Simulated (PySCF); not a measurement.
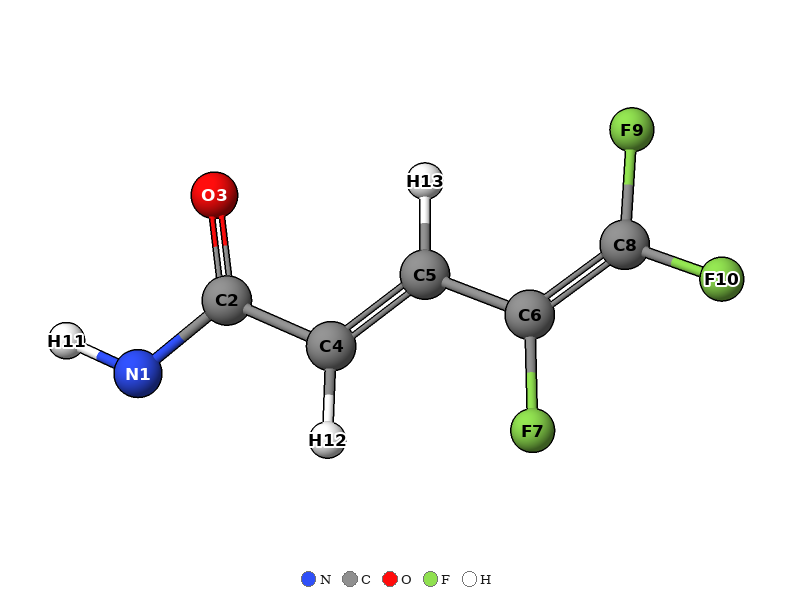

The species is neutral and a spin doublet. The computed structure is the end point of a GFN2-xTB optimisation. No frequency run is at hand to confirm it as a minimum. Method: UKS B3LYP, pcH-1 on C F H N O, non-relativistic (PySCF 2.14.0).

Give the isotropic hyperfine couplings (Fermi-contact term alone) of N1, C2, O3, C4, C5, C6, F7, C8, F9, F10, H11, H12, H13.

```csv
atom,isotope,a_iso (MHz)
N1,14N,28.5
C2,13C,−28.1
O3,17O,−32.9
C4,13C,−6.1
C5,13C,1.3
C6,13C,1.1
F7,19F,1.2
C8,13C,−1.1
F9,19F,−1.3
F10,19F,−1.6
H11,1H,38.3
H12,1H,8.5
H13,1H,0.7
```

Time and hardware: the PySCF run behind this (13 atoms in its input) took 97 s of wall time on one thread of Arm Neoverse V1, with a peak memory of 1 GiB. The host was shared, so the time is rough.
